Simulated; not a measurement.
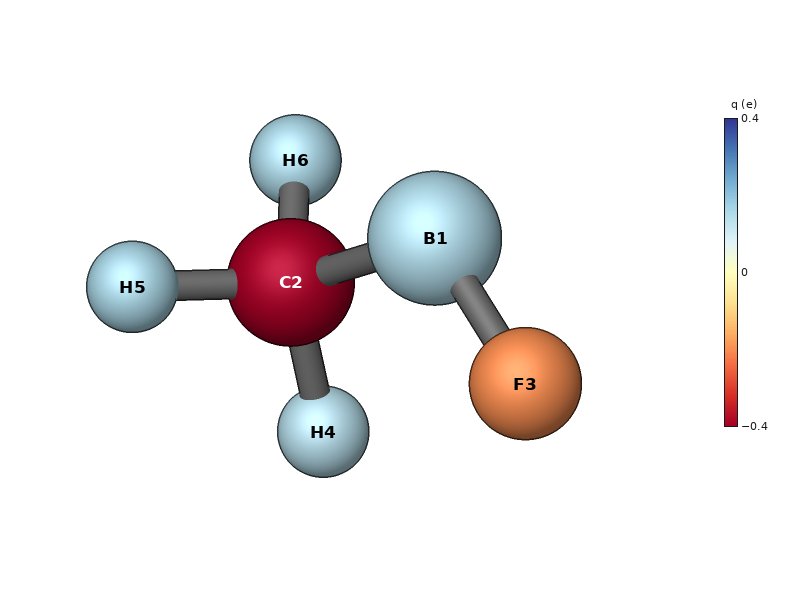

Atoms are coloured by their Mulliken charges. Charge 0, doublet. Computed geometry: PBE0-D4/def2-TZVP optimisation. No frequency run is at hand to confirm it as a minimum. Method: UKS PBE0-D4/def2-TZVP.

Give the Mulliken charges atom by atom.

| atom | value (e) |
| --- | --- |
| B1 | 0.15 |
| C2 | −0.40 |
| F3 | −0.20 |
| H4 | 0.14 |
| H5 | 0.15 |
| H6 | 0.15 |

Mulliken values depend strongly on the basis set and can even reverse the polarity of a bond.

Time and hardware: the PBE0-D4/def2-TZVP run behind this (6 atoms in its input) needed 11 s of wall time on 2 threads of Arm Neoverse V2. The host was shared, and the program was a development build.
